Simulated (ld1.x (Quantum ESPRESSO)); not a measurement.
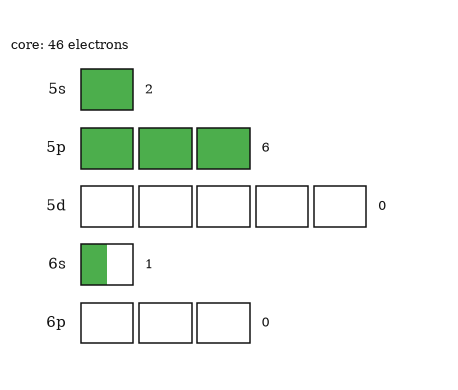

The valence shells of the reference configuration: a box for each of the 2l + 1 orbitals, shaded by the share of the shell that is filled, with the electron count at the right.

**Cs: pseudopotential generation (part 1 of 2)**

System: caesium (Cs, Z = 55), core [Kr] 4d10, reference valence 5s2 5p6 5d0 6s1 6p0, valence charge 9.
Method: PAW potential, LDA (PZ), scalar-relativistic, made with ld1.x (Quantum ESPRESSO) 7.5.

### The program's output
```
     Program LD1 v.7.5
     --------------------------- All-electron run ----------------------------

     Cs
     scalar relativistic calculation

     atomic number is 55.00
     dft =PZ   lsd =0 sic =0 latt =0  beta=0.20 tr2=1.0E-14
     Exchange-correlation= PZ
                           (   1   1   0   0   0   0   0)
     mesh =1251 r(mesh) = 101.25750 a.u. xmin = -7.00 dx = 0.01250
     1 Ry =  13.60569312 eV, c = 137.03599908

     n l     nl                  e(Ry)          e(Ha)          e(eV)
     1 0     1S 1( 2.00)     -2628.4307     -1314.2153    -35761.6210
     2 0     2S 1( 2.00)      -412.3731      -206.1865     -5610.6214
     2 1     2P 1( 6.00)      -370.1150      -185.0575     -5035.6709
     3 0     3S 1( 2.00)       -85.6947       -42.8473     -1165.9353
     3 1     3P 1( 6.00)       -72.0945       -36.0472      -980.8953
     4 0     4S 1( 2.00)       -16.1493        -8.0746      -219.7217
     4 1     4P 1( 6.00)       -11.7954        -5.8977      -160.4851
     3 2     3D 1(10.00)       -52.0768       -26.0384      -708.5404
     5 0     5S 1( 2.00)        -1.9768        -0.9884       -26.8959
     5 1     5P 1( 6.00)        -1.0001        -0.5000       -13.6070
     4 2     4D 1(10.00)        -5.4575        -2.7288       -74.2537
     5 2     5D 1( 0.00)        -0.0353        -0.0177        -0.4804
     6 0     6S 1( 1.00)        -0.1637        -0.0818        -2.2272
     6 1     6P 1( 0.00)        -0.0573        -0.0286        -0.7795

     final scf error:  2.7E-15 reached in  30 iterations

     Etot =  -15561.668336 Ry,   -7780.834168 Ha, -211727.283857 eV

     Ekin =   16392.361933 Ry,    8196.180967 Ha,  223029.446022 eV
     Encl =  -37670.564993 Ry,  -18835.282497 Ha, -512534.147067 eV
     Eh   =    6088.245457 Ry,    3044.122729 Ha,   82834.799348 eV
     Exc  =    -371.710733 Ry,    -185.855366 Ha,   -5057.382160 eV

     normalization and overlap integrals

     s(1S/1S) =  1.000000  <r> =   0.0261  <r2> =    0.0009  r(max) =   0.0169
     s(2S/2S) =  1.000000  <r> =   0.1122  <r2> =    0.0149  r(max) =   0.0947
     s(2P/2P) =  1.000000  <r> =   0.0982  <r2> =    0.0118  r(max) =   0.0765
     s(3S/3S) =  1.000000  <r> =   0.2995  <r2> =    0.1025  r(max) =   0.2739
     s(3P/3P) =  1.000000  <r> =   0.2973  <r2> =    0.1025  r(max) =   0.2672
     s(4S/4S) =  1.000000  <r> =   0.6950  <r2> =    0.5455  r(max) =   0.6409
     s(4P/4P) =  1.000000  <r> =   0.7399  <r2> =    0.6233  r(max) =   0.6738
     s(3D/3D) =  1.000000  <r> =   0.2737  <r2> =    0.0885  r(max) =   0.2215
     s(5S/5S) =  1.000000  <r> =   1.7364  <r2> =    3.4035  r(max) =   1.5375
     s(5P/5P) =  1.000000  <r> =   2.0885  <r2> =    4.9914  r(max) =   1.7641
     s(4D/4D) =  1.000000  <r> =   0.8374  <r2> =    0.8170  r(max) =   0.7172
     s(5D/5D) =  1.000000  <r> =   5.7582  <r2> =   42.6478  r(max) =   3.4648
     s(6S/6S) =  1.000000  <r> =   5.5395  <r2> =   34.9818  r(max) =   4.6770
     s(6P/6P) =  1.000000  <r> =   7.8264  <r2> =   70.0796  r(max) =   6.5546

     ------------------------ End of All-electron run ------------------------

     --------------------- Generating PAW atomic setup --------------------

      Generating local potential from pseudized AE potential:
      Matching radius rcloc =   2.7000

      Local pseudo, rcloc= 2.698 Estimated cut-off energy=     3.42 Ry

      Computing core charge for nlcc:

       r > 3.25 : true rho core
      Core charge pseudized with two Bessel functions
      Integrated core pseudo-charge :   0.04
      Wfc-us  5S rcutus= 3.296  Estimated cut-off energy=     5.26 Ry
      Wfc-us  6S rcutus= 3.296  Estimated cut-off energy=    10.74 Ry
      Wfc-us  5P rcutus= 3.829  Estimated cut-off energy=     5.93 Ry
      Wfc-us  6P rcutus= 3.829  Estimated cut-off energy=    11.15 Ry
      Wfc-us  5D rcutus= 4.677  Estimated cut-off energy=     5.12 Ry
      Wfc-us  5D rcutus= 4.677  Estimated cut-off energy=     5.85 Ry

     Required augmentation: PSQ   radius:    3.100000

     Q pseudized with Bessel functions
     Expected ecutrho=      39.7978 due to l1=  2   l2=  2

     Estimated PAW energy = -403.387134 Ryd

     The PAW screened D coefficients
     0.89741     1.48669     0.00000     0.00000     0.00000     0.00000
     1.48669     1.00776     0.00000     0.00000     0.00000     0.00000
     0.00000     0.00000    -0.40761     0.31683     0.00000     0.00000
     0.00000     0.00000     0.31683     0.18632     0.00000     0.00000
     0.00000     0.00000     0.00000     0.00000    -0.01222     0.02454
     0.00000     0.00000     0.00000     0.00000     0.02454     0.20959

     The PAW descreened D coefficients (US)
     1.53382     0.11938     0.00000     0.00000     0.00000     0.00000
     0.11938    -0.24184     0.00000     0.00000     0.00000     0.00000
     0.00000     0.00000     1.50223     0.01839     0.00000     0.00000
     0.00000     0.00000     0.01839    -0.78603     0.00000     0.00000
     0.00000     0.00000     0.00000     0.00000     0.16456     0.34183
     0.00000     0.00000     0.00000     0.00000     0.34183   -13.68514

     ------------------- End of pseudopotential generation -------------------

     --------------------------- All-electron run ----------------------------

     Cs
     scalar relativistic calculation

     atomic number is 55.00
     dft = SLA  PZ   NOGX NOGC   lsd =0 sic =0 latt =0  beta=0.20 tr2=1.0E-14
     Exchange-correlation=  SLA  PZ   NOGX NOGC
                           (   1   1   0   0   0   0   0)
     mesh =1251 r(mesh) = 101.25750 a.u. xmin = -7.00 dx = 0.01250
     1 Ry =  13.60569312 eV, c = 137.03599908

     n l     nl                  e(Ry)          e(Ha)          e(eV)
     1 0     1S 1( 2.00)     -2628.4307     -1314.2153    -35761.6210
     2 0     2S 1( 2.00)      -412.3731      -206.1865     -5610.6214
     2 1     2P 1( 6.00)      -370.1150      -185.0575     -5035.6709
     3 0     3S 1( 2.00)       -85.6947       -42.8473     -1165.9353
     3 1     3P 1( 6.00)       -72.0945       -36.0472      -980.8953
     4 0     4S 1( 2.00)       -16.1493        -8.0746      -219.7217
     4 1     4P 1( 6.00)       -11.7954        -5.8977      -160.4851
     3 2     3D 1(10.00)       -52.0768       -26.0384      -708.5404
     5 0     5S 1( 2.00)        -1.9768        -0.9884       -26.8959
     5 1     5P 1( 6.00)        -1.0001        -0.5000       -13.6070
     4 2     4D 1(10.00)        -5.4575        -2.7288       -74.2537
     5 2     5D 1( 0.00)        -0.0353        -0.0177        -0.4804
     6 0     6S 1( 1.00)        -0.1637        -0.0818        -2.2272
     6 1     6P 1( 0.00)        -0.0573        -0.0286        -0.7795

     final scf error:  2.7E-15 reached in  30 iterations

     Etot =  -15561.668336 Ry,   -7780.834168 Ha, -211727.283857 eV

     Ekin =   16392.361933 Ry,    8196.180967 Ha,  223029.446022 eV
     Encl =  -37670.564993 Ry,  -18835.282497 Ha, -512534.147067 eV
     Eh   =    6088.245457 Ry,    3044.122729 Ha,   82834.799348 eV
     Exc  =    -371.710733 Ry,    -185.855366 Ha,   -5057.382160 eV

     normalization and overlap integrals

     s(1S/1S) =  1.000000  <r> =   0.0261  <r2> =    0.0009  r(max) =   0.0169
     s(2S/2S) =  1.000000  <r> =   0.1122  <r2> =    0.0149  r(max) =   0.0947
     s(2P/2P) =  1.000000  <r> =   0.0982  <r2> =    0.0118  r(max) =   0.0765
     s(3S/3S) =  1.000000  <r> =   0.2995  <r2> =    0.1025  r(max) =   0.2739
     s(3P/3P) =  1.000000  <r> =   0.2973  <r2> =    0.1025  r(max) =   0.2672
     s(4S/4S) =  1.000000  <r> =   0.6950  <r2> =    0.5455  r(max) =   0.6409
     s(4P/4P) =  1.000000  <r> =   0.7399  <r2> =    0.6233  r(max) =   0.6738
     s(3D/3D) =  1.000000  <r> =   0.2737  <r2> =    0.0885  r(max) =   0.2215
     s(5S/5S) =  1.000000  <r> =   1.7364  <r2> =    3.4035  r(max) =   1.5375
     s(5P/5P) =  1.000000  <r> =   2.0885  <r2> =    4.9914  r(max) =   1.7641
     s(4D/4D) =  1.000000  <r> =   0.8374  <r2> =    0.8170  r(max) =   0.7172
     s(5D/5D) =  1.000000  <r> =   5.7582  <r2> =   42.6478  r(max) =   3.4648
     s(6S/6S) =  1.000000  <r> =   5.5395  <r2> =   34.9818  r(max) =   4.6770
     s(6P/6P) =  1.000000  <r> =   7.8264  <r2> =   70.0796  r(max) =   6.5546

     ------------------------ End of All-electron run ------------------------

     Computing logarithmic derivative in   5.07302
     Computing logarithmic derivative in   5.07302
     Computing the partial wave expansion
     R is outside the sphere for l=    0 j= 0.00
     R is outside the sphere for l=    0 j= 0.00
     R is outside the sphere for l=    1 j= 0.00
     R is outside the sphere for l=    1 j= 0.00
     R is outside the sphere for l=    2 j= 0.00
     R is outside the sphere for l=    2 j= 0.00

     ---------------------- Testing the pseudopotential ----------------------

     Cs
     scalar relativistic calculation

     atomic number is 55.00   valence charge is  9.00
     dft = SLA  PZ   NOGX NOGC   lsd =0 sic =0 latt =0  beta=0.20 tr2=1.0E-14
     mesh =1251 r(mesh) = 101.25750 xmin = -7.00 dx = 0.01250

     n l     nl             e AE (Ry)        e PS (Ry)    De AE-PS (Ry)
     1 0     5S   1( 2.00)       -1.97681       -1.97681        0.00000
     2 1     5P   1( 6.00)       -1.00010       -1.00010        0.00000
     3 2     5D   1( 0.00)       -0.03531       -0.03531       -0.00000
     2 0     6S   1( 1.00)       -0.16370       -0.16370       -0.00000
     3 1     6P   1( 0.00)       -0.05729       -0.05729       -0.00000

     eps = 2.3E-17  iter =  8

     Etot =  -15561.668336 Ry,   -7780.834168 Ha, -211727.283857 eV
     Etotps =  -403.387134 Ry,    -201.693567 Ha,   -5488.361552 eV

     Ekin =      74.648006 Ry,      37.324003 Ha,    1015.637864 eV
     Encl =    -138.668682 Ry,     -69.334341 Ha,   -1886.683528 eV
     Ehrt =      32.344245 Ry,      16.172123 Ha,     440.065878 eV
     Ecxc =    -371.710704 Ry,    -185.855352 Ha,   -5057.381766 eV
     (Ecc =      -0.007837 Ry,      -0.003918 Ha,      -0.106627 eV)

     ---------------------- End of pseudopotential test ----------------------
```

### Output of the test run (extracts)
```
     ---------------------- Testing the pseudopotential ----------------------

     Cs
     scalar relativistic calculation

     atomic number is 55.00   valence charge is  9.00
     dft =SLA  PZ   NOGX NOGC   lsd =0 sic =0 latt =0  beta=0.20 tr2=1.0E-14
     mesh =1251 r(mesh) = 101.25750 xmin = -7.00 dx = 0.01250

     n l     nl             e AE (Ry)        e PS (Ry)    De AE-PS (Ry)
     1 0     5S   1( 2.00)       -1.97681       -1.97681        0.00000
     2 1     5P   1( 6.00)       -1.00010       -1.00010        0.00000
     3 2     5D   1( 0.00)       -0.03531       -0.03531       -0.00000
     2 0     6S   1( 1.00)       -0.16370       -0.16370       -0.00000
     3 1     6P   1( 0.00)       -0.05729       -0.05729       -0.00000

     eps = 2.3E-17  iter =  8

     Etot =  -15561.668336 Ry,   -7780.834168 Ha, -211727.283857 eV
     Etotps =  -403.387134 Ry,    -201.693567 Ha,   -5488.361552 eV

     Ekin =      74.648006 Ry,      37.324003 Ha,    1015.637864 eV
     Encl =    -138.668682 Ry,     -69.334341 Ha,   -1886.683528 eV
     Ehrt =      32.344245 Ry,      16.172123 Ha,     440.065878 eV
     Ecxc =    -371.710704 Ry,    -185.855352 Ha,   -5057.381766 eV
     (Ecc =      -0.007837 Ry,      -0.003918 Ha,      -0.106627 eV)

     ---------------------- End of pseudopotential test ----------------------

     ---------------------- Testing the pseudopotential ----------------------

     Cs
     scalar relativistic calculation

     atomic number is 55.00   valence charge is  9.00
     dft =SLA  PZ   NOGX NOGC   lsd =0 sic =0 latt =0  beta=0.20 tr2=1.0E-14
     mesh =1251 r(mesh) = 101.25750 xmin = -7.00 dx = 0.01250

     n l     nl             e AE (Ry)        e PS (Ry)    De AE-PS (Ry)
     1 0     5S   1( 2.00)       -2.36525       -2.35207       -0.01318  !
     2 1     5P   1( 6.00)       -1.38411       -1.37403       -0.01008  !
     3 2     5D   1( 0.00)       -0.32893       -0.32553       -0.00340
     2 0     6S   1( 0.00)       -0.41523       -0.41471       -0.00052
     3 1     6P   1( 0.00)       -0.24562       -0.24569        0.00007

     eps = 3.1E-15  iter = 16

     Etot =  -15561.374398 Ry,   -7780.687199 Ha, -211723.284637 eV
     Etotps =  -403.093390 Ry,    -201.546695 Ha,   -5484.364959 eV
     dEtot_ae =       0.293937 Ry
     dEtot_ps =       0.293744 Ry,   Delta E=       0.000193 Ry

     Ekin =      75.353017 Ry,      37.676509 Ha,    1025.230028 eV
     Encl =    -136.046420 Ry,     -68.023210 Ha,   -1851.005842 eV
     Ehrt =      29.158288 Ry,      14.579144 Ha,     396.718724 eV
     Ecxc =    -371.558275 Ry,    -185.779138 Ha,   -5055.307869 eV
     (Ecc =      -0.007837 Ry,      -0.003918 Ha,      -0.106627 eV)

     ---------------------- End of pseudopotential test ----------------------

     ---------------------- Testing the pseudopotential ----------------------

     Cs
     scalar relativistic calculation

     atomic number is 55.00   valence charge is  9.00
     dft =SLA  PZ   NOGX NOGC   lsd =0 sic =0 latt =0  beta=0.20 tr2=1.0E-14
     mesh =1251 r(mesh) = 101.25750 xmin = -7.00 dx = 0.01250

     n l     nl             e AE (Ry)        e PS (Ry)    De AE-PS (Ry)
     1 0     5S   1( 2.00)       -2.15938       -2.15319       -0.00619  !
     2 1     5P   1( 6.00)       -1.18106       -1.17637       -0.00469
     3 2     5D   1( 0.00)       -0.17554       -0.17446       -0.00107
     2 0     6S   1( 0.50)       -0.29471       -0.29453       -0.00018
     3 1     6P   1( 0.00)       -0.16225       -0.16195       -0.00030

     eps = 3.7E-16  iter = 24

     Etot =  -15561.554070 Ry,   -7780.777035 Ha, -211725.729192 eV
     Etotps =  -403.272898 Ry,    -201.636449 Ha,   -5486.807301 eV
     dEtot_ae =       0.114266 Ry
     dEtot_ps =       0.114235 Ry,   Delta E=       0.000030 Ry

     Ekin =      75.003453 Ry,      37.501726 Ha,    1020.473964 eV
     Encl =    -137.448032 Ry,     -68.724016 Ha,   -1870.075751 eV
     Ehrt =      30.805238 Ry,      15.402619 Ha,     419.126617 eV
     Ecxc =    -371.633557 Ry,    -185.816779 Ha,   -5056.332132 eV
     (Ecc =      -0.007837 Ry,      -0.003918 Ha,      -0.106627 eV)

     ---------------------- End of pseudopotential test ----------------------

     ---------------------- Testing the pseudopotential ----------------------

     Cs
     scalar relativistic calculation

     atomic number is 55.00   valence charge is  9.00
     dft =SLA  PZ   NOGX NOGC   lsd =0 sic =0 latt =0  beta=0.20 tr2=1.0E-14
     mesh =1251 r(mesh) = 101.25750 xmin = -7.00 dx = 0.01250

     n l     nl             e AE (Ry)        e PS (Ry)    De AE-PS (Ry)
     1 0     5S   1( 2.00)       -2.07090       -2.08447        0.01357  !
     2 1     5P   1( 6.00)       -1.09165       -1.10144        0.00979  !
     3 2     5D   1( 0.00)       -0.08964       -0.09090        0.00126
     2 0     6S   1( 0.00)       -0.20902       -0.20842       -0.00061
     3 1     6P   1( 1.00)       -0.09723       -0.09739        0.00017

     eps = 6.6E-15  iter = 25

     Etot =  -15561.559859 Ry,   -7780.779930 Ha, -211725.807957 eV
     Etotps =  -403.278966 Ry,    -201.639483 Ha,   -5486.889853 eV
     dEtot_ae =       0.108477 Ry
     dEtot_ps =       0.108168 Ry,   Delta E=       0.000309 Ry

     Ekin =      73.294912 Ry,      36.647456 Ha,     997.228074 eV
     Encl =    -136.465029 Ry,     -68.232514 Ha,   -1856.701304 eV
     Ehrt =      31.460906 Ry,      15.730453 Ha,     428.047433 eV
     Ecxc =    -371.569755 Ry,    -185.784877 Ha,   -5055.464056 eV
     (Ecc =      -0.007837 Ry,      -0.003918 Ha,      -0.106627 eV)

     ---------------------- End of pseudopotential test ----------------------
```

(Continued in part 2.) Outcome of the run: generated, but the overlap operator is not positive, so unusable.

The calculation behind this took 1.5 s of wall time on one thread (processor not recorded).
